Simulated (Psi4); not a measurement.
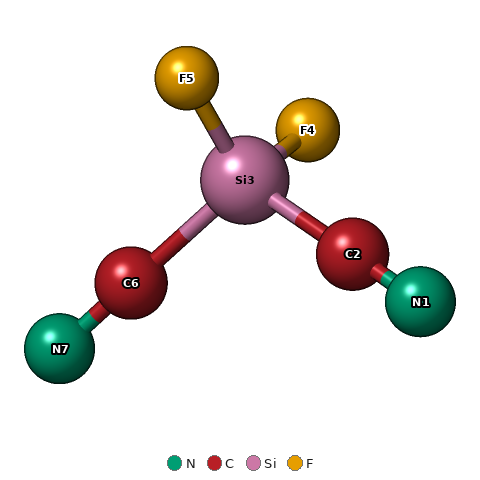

The molecule: C₂F₂N₂Si, SMILES N#C[Si](F)(F)C#N.

Unscaled harmonic wavenumbers and double-harmonic intensities, PBE0/def2-TZVP (dispersion D4) with Psi4, at a geometry relaxed at this level, isolated molecule. Modes within 2 cm⁻¹ of each other count as one line, with their intensities summed. Lorentzian lines of 12 cm⁻¹ full width. Close modes add up in the curve.

Question: Which lines are the most intense, and is the structure a minimum?

Answer: The most intense lines lie at 718.4 cm⁻¹ (268.1 km/mol), 939.6 cm⁻¹ (194.7 km/mol) and 1029.5 cm⁻¹ (176.7 km/mol). It has no imaginary mode, so it is a minimum.

| cm⁻¹ | km/mol |
| --- | --- |
| 95.0 | 6.3 |
| 150.1 | 0.0 |
| 154.4 | 18.4 |
| 212.3 | 17.6 |
| 299.4 | 19.7 |
| 348.2 | 0.0 |
| 374.7 | 20.1 |
| 414.2 | 3.6 |
| 427.1 | 5.9 |
| 572.2 | 31.2 |
| 718.4 | 268.1 |
| 939.6 | 194.7 |
| 1029.5 | 176.7 |
| 2354.7 (×2) | 133.7 |

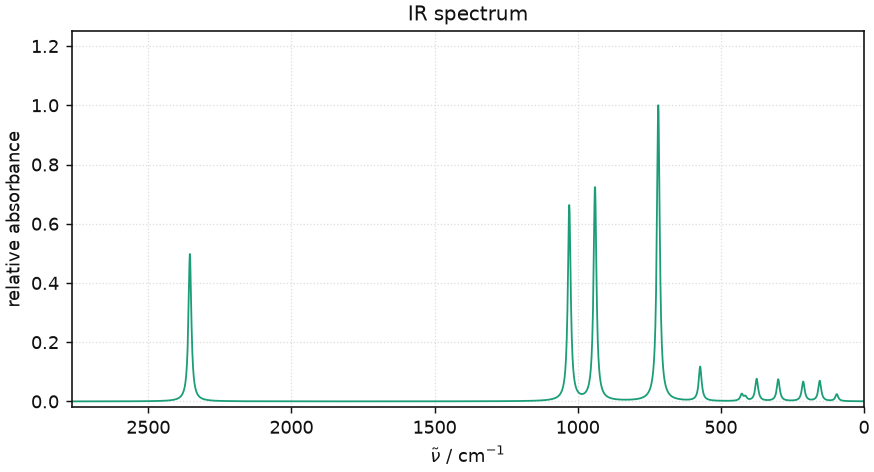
